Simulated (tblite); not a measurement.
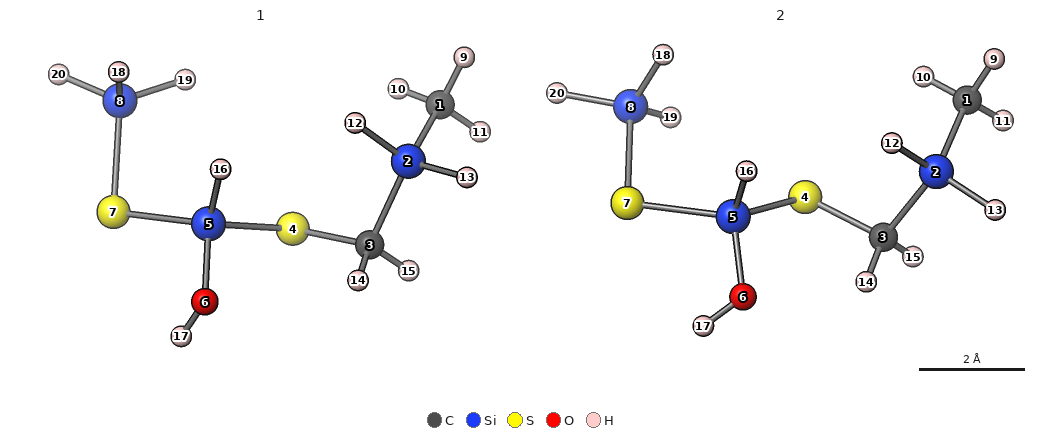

Two geometries of C2H12OS2Si3, drawn at one scale. One is the start of a relaxation, the other its converged end. A ball-and-stick model, seen at a tilt.

All numbers below come from tblite 0.8.0, GFN2-xTB geometry optimisation, gas phase. 

> Which one is relaxed?

Structure 2 is the relaxed one. Over 190 geometry steps the energy falls by 32.9 kJ/mol. The largest move after the best rigid fit is that of H19, 1.34 Å. By element the largest moves are H 1.34 Å, S 0.62 Å, Si 0.44 Å, O 0.36 Å, C 0.35 Å. Some distances before and after: C1–Si2 1.848 → 1.895 Å, Si5–O6 1.658 → 1.619 Å, Si8–H19 1.488 → 1.453 Å, Si2–C3 1.872 → 1.906 Å. Among the angles between lasting bonds that change: Si5–S7–Si8 94.8° → 103.3°, Si5–O6–H17 112.9° → 120.7°, S7–Si8–H20 108.7° → 101.9°. Groups turn about Si5–O6 by about 55°, Si5–S7 by about 40°. Cost: 2.4 s on 1 thread of Arm Neoverse V1 (shared host).
